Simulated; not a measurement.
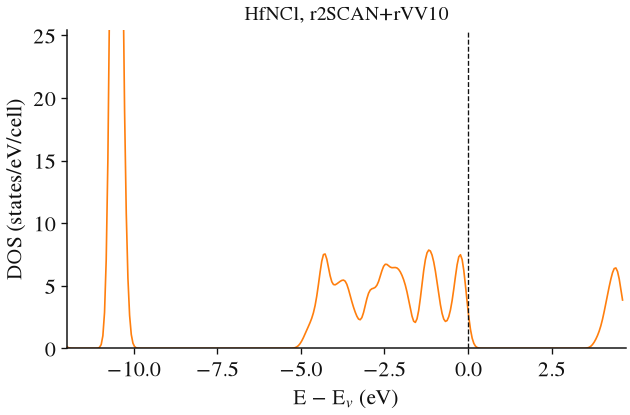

Density of states. Energies are counted from the top of the valence band. The curve is built from the levels of the k mesh with Gaussians 0.3 eV wide, which also blur the band edges.

System: HfNCl, space group P6_3mc (No. 186), 6 atoms in the cell, NaSnP-186 type type.

```cif
data_structure
_symmetry_space_group_name_H-M 'P6_3mc'
_symmetry_Int_Tables_number 186
_cell_length_a 3.3933
_cell_length_b 3.3933
_cell_length_c 10.6494
_cell_angle_alpha 90.000
_cell_angle_beta 90.000
_cell_angle_gamma 120.000
_cell_volume 106.19
loop_
_atom_site_label
_atom_site_type_symbol
_atom_site_symmetry_multiplicity
_atom_site_Wyckoff_symbol
_atom_site_fract_x
_atom_site_fract_y
_atom_site_fract_z
_atom_site_occupancy
Hf1 Hf 2 b 0.33333 0.66667 0.33629 1
N1 N 2 a 0.00000 0.00000 0.89246 1
Cl1 Cl 2 b 0.33333 0.66667 0.66205 1
```

Computed with an electronic-structure code: DFT, r2SCAN+rVV10, plane waves, PAW, no spin polarisation, 12×12×4 k mesh, 500 eV cutoff, Fermi-Dirac smearing of 0.03 eV.

Q: Is there a gap at the Fermi level, and how wide?

A: There is a gap; over the k points computed it is 3.83 eV (indirect; the smallest direct gap is 3.89 eV).

Q: How wide is the upper valence band?

A: The upper group of valence states starts about 5.0 eV under the valence-band top, with a gap beneath it; it holds about 24 electrons a cell.

Spin-orbit coupling is left out, which matters for Hf.

The r2SCAN+rVV10 single point behind this (6 atoms in its input) took 17 s of wall time on 2 threads of Intel Xeon 6975P-C (Granite Rapids), with a peak memory of 0.82 GiB. The command was `dft run input.yaml --threads 2 --pin off --max-ram 2211MiB --backend cpu --events-out ev --progress --plain --runs-dir out`. The host was shared with other jobs. The program was a development build.
